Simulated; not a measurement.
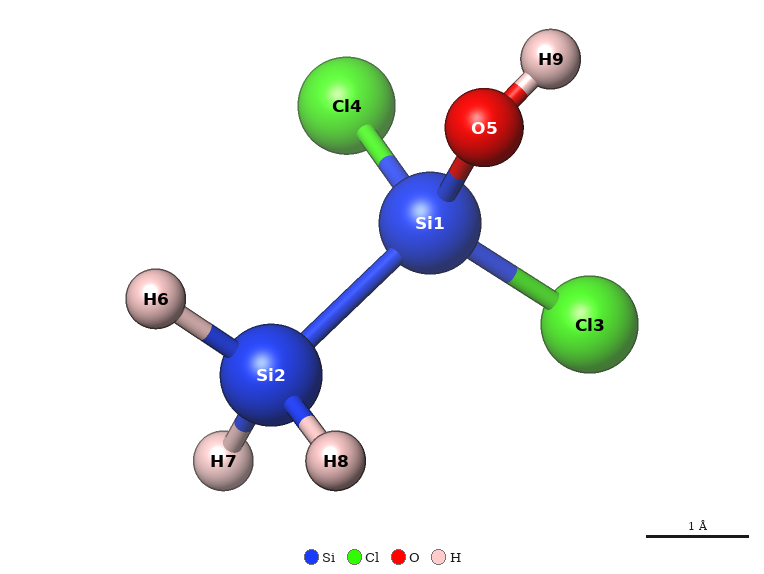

Orthographic view. Distant atoms are faded towards the background colour. The computed structure is the end point of a PBE0-D4/def2-TZVP optimisation.

Give the geometry as a Z-matrix, atoms in numerical order, with these reference atoms: 2 to 1; 3 to 1, 2; 4 to 1, 3, 2; 5 to 1, 4, 3; 6 to 2, 1, 5; 7 to 2, 6, 1; 8 to 2, 7, 6; 9 to 5, 1, 4.

```
Si 
Si   1   2.329
Cl   1   2.056   2   110.7
Cl   1   2.055   3   106.3   2  -120.3
O    1   1.628   4   110.1   3   119.1
H    2   1.485   1   109.4   5    60.3
H    2   1.484   6   110.0   1  -118.5
H    2   1.485   7   110.0   6   121.5
H    5   0.960   1   119.1   4   -58.4
```

Cost: the PBE0-D4/def2-TZVP relaxation behind this (9 atoms in its input) took 37 s on one NVIDIA H100 GPU, with 4 threads of AMD EPYC 7R13. The host and GPU were shared with other jobs. The program was a development build.
